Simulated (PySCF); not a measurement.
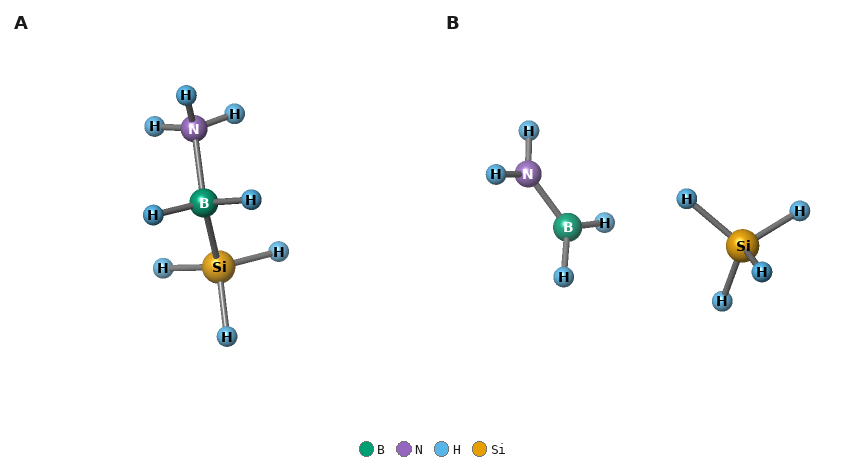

2 stationary structures of one formula. Geometries: PBE0-D4/def2-TZVP. Electronic energies: CCSD(T)/CBS (MP2 limit from def2-TZVPP and def2-QZVPP plus CCSD(T) − MP2) (PySCF 2.14.0), without zero-point energy. Each is one conformer, not always the lowest.

**Rank them by energy, lowest first.**

B is lowest; A lies 6.1 kcal/mol above it.

Give E(B) − E(A) in kcal/mol at these levels too: CCSD(T)/CBS (MP2 limit from def2-TZVPP and def2-QZVPP plus CCSD(T) − MP2); BHLYP-D4/def2-TZVPP; PBE-D4/def2-SVP; RHF/STO-3G; RHF-MP2 (frozen core)/def2-QZVPP; ωB97M-V/def2-TZVPP; PBE0-D4/def2-TZVP; RHF-CCSD(T) (frozen core)/def2-TZVPP.

```
                                                                    level  E(B) − E(A) (kcal/mol)
CCSD(T)/CBS (MP2 limit from def2-TZVPP and def2-QZVPP plus CCSD(T) − MP2)                    −6.1
                                                      BHLYP-D4/def2-TZVPP                    −9.4
                                                          PBE-D4/def2-SVP                    −0.6
                                                               RHF/STO-3G                    −4.6
                                         RHF-MP2 (frozen core)/def2-QZVPP                    −6.0
                                                       ωB97M-V/def2-TZVPP                    −6.8
                                                        PBE0-D4/def2-TZVP                    −2.4
                                     RHF-CCSD(T) (frozen core)/def2-TZVPP                    −6.5
```

Timing: 14 of the runs behind this (PySCF; inputs of 11 atoms) took 0.7 s to 7.1 min of wall time each (median 11 s), on 4 threads of Arm Neoverse V1. Of these: PBE-D4/def2-SVP (2 runs), 4 to 4.1 s each; BHLYP-D4/def2-TZVPP (2 runs), 11 to 12 s each; wB97M-V/def2-TZVPP (2 runs), 3.2 to 3.5 min each; CCSD(T)/def2-TZVPP (2 runs), 6.7 to 7.1 min each. Each time covers all that its run computed. The hosts were shared with other jobs.
